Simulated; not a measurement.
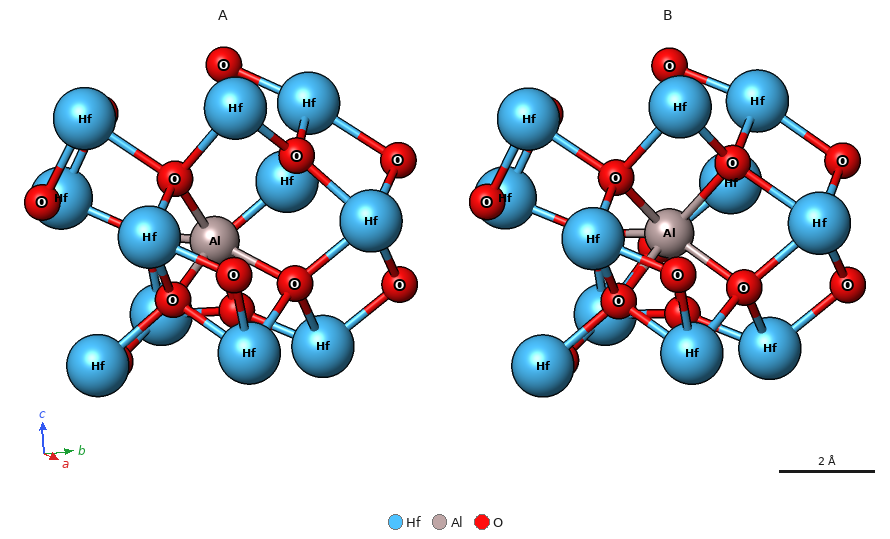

Two geometries of a defect cell of composition Hf₃₁AlO₆₃ (cell charge −1), drawn at one scale. One is the start of a relaxation, the other its converged end. The picture is a ball-and-stick view of the atoms within 4.2 Å of the atom that moves most (axes of the cell of the calculation (origin shifted)), seen slightly off an axis.

Computed with DFT, PBEsol, PAW, plane waves. Set-up: plane-wave cutoff 420 eV; k-point mesh 1 × 1 × 1; mesh shifted by (0.25, 0.25, 0.25); collinear spin; atoms relaxed in a fixed cell; force threshold 0.03 eV/Å; at most 80 steps.

Question: Which of the two is the end point?

Answer: Structure A is the relaxed one. Over 6 geometry steps the energy falls by 1.470 eV per cell of the calculation. Largest force component: 1.8 eV/Å at the start, 0.023 eV/Å at the end. The largest move is that of the Al atom, 0.27 Å along [−2 −3 −3]. Largest moves by element: Al 0.27 Å, O 0.26 Å, Hf 0.11 Å. The lattice vectors keep their values. Among the contacts that change: Al–O 2.233 → 2.750 Å, Al–O 2.235 → 2.023 Å, Al–O 2.041 → 1.857 Å, Al–O 2.110 → 1.937 Å. Among the angles between lasting bonds that change: O–Al–O 152.5° → 167.8°, O–Al–O 146.2° → 156.5°, Hf–O–Al 109.4° → 119.3°. The program noted that the starting moments weren't kept.

Limits of the set-up: the cell is charged, on a uniform background, and energies carry no finite-size correction.

The PBEsol relaxation behind this (95 atoms in its input) needed 11 s of wall time on one NVIDIA GB200 GPU, with 8 threads of Arm Neoverse V2. Command: `dft run in.yaml --threads 8 --pin off --max-ram 118750MiB --runs-dir r --events-out ev --progress --plain --backend cuda --devices 0, --max-vram 170GiB`. The host was shared with other jobs. The program was a development build.
